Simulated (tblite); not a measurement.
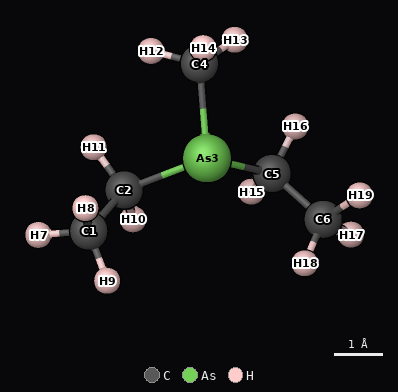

C5H13As (charge +1, multiplicity 2), before the relaxation. Style: ball-and-stick. Shown at a tilt.

The calculation used GFN2-xTB geometry optimisation, gas phase (tblite).

```xyz
19

C    -2.5718   -0.9391    0.4529
C    -1.5614   -0.2615   -0.4260
As    0.0433    0.3399    0.5428
C     0.0483    2.3291    0.4774
C     1.6243   -0.2374   -0.4723
C     2.4718   -1.2100    0.2877
H    -3.5183   -0.9884   -0.1587
H    -2.8061   -0.3449    1.3676
H    -2.3171   -1.9880    0.7132
H    -1.2527   -0.9862   -1.1815
H    -2.0515    0.6453   -0.8395
H    -0.8250    2.6190   -0.1477
H     0.9432    2.6912   -0.0170
H    -0.0672    2.7640    1.4853
H     1.3662   -0.6886   -1.4416
H     2.2407    0.6706   -0.6919
H     3.1946   -1.6751   -0.4260
H     1.9075   -2.0341    0.7558
H     3.1215   -0.6964    1.0518
```

Q: Where does the relaxation end?

A: The largest move after the best rigid fit is that of H10, 1.84 Å. Largest moves by element: H 1.84 Å, C 0.88 Å, As 0.39 Å. Among the contacts that change: C1–H7 1.128 → 1.090 Å, As3–C4 1.990 → 1.958 Å, As3–C5 1.966 → 1.997 Å, C1–H8 1.116 → 1.090 Å. Among the angles between lasting bonds that change: As3–C5–H15 112.8° → 104.0°, H10–C2–H11 114.2° → 108.9°, As3–C2–H11 107.1° → 102.9°. Among other motions, groups turn about As3–C5 by about 65°, C2–As3 by about 65°, As3–C4 by about 40°. The energy falls by 0.482 eV in 167 geometry steps. The run took 0.88 s on 1 thread of Arm Neoverse V2 (shared host).

Step by step:

```
step  E − E(0), eV
   0        0.0000
   1       -0.1470
   2       -0.1882
   3       -0.2150
   4       -0.2364
   5       -0.2512
   6       -0.2606
   7       -0.2648
   8       -0.2677
   9       -0.2703
  10       -0.2723
  18       -0.2843
  27       -0.2985
  35       -0.3024
  43       -0.3048
  51       -0.3084
  60       -0.3147
  68       -0.3470
  76       -0.3890
  84       -0.4264
  93       -0.4435
 101       -0.4514
 109       -0.4631
 117       -0.4661
 126       -0.4679
 134       -0.4721
 142       -0.4793
 150       -0.4803
 159       -0.4813
 167       -0.4820
```

Final geometry:

```xyz
19

C    -2.5675   -0.4453    0.4764
C    -1.1534   -0.8287    0.1027
As    0.2438    0.3783    0.8751
C    -0.3188    2.1943    0.4072
C     1.9126    0.0968   -0.1857
C     2.2823   -1.3604   -0.3578
H    -3.2683   -1.1239   -0.0099
H    -2.8095    0.5697    0.1626
H    -2.7277   -0.5333    1.5514
H    -0.9315   -1.8522    0.4094
H    -0.9868   -0.7373   -0.9780
H    -0.6589    2.2026   -0.6305
H     0.5144    2.8862    0.5242
H    -1.1352    2.5221    1.0499
H     1.6990    0.5780   -1.1473
H     2.7187    0.6507    0.2997
H     3.1886   -1.4361   -0.9587
H     1.4957   -1.9216   -0.8616
H     2.4927   -1.8305    0.6032
```

After the run, drawn alike:

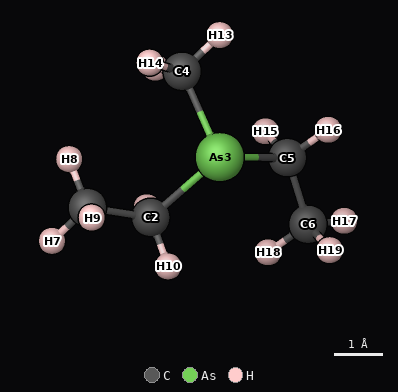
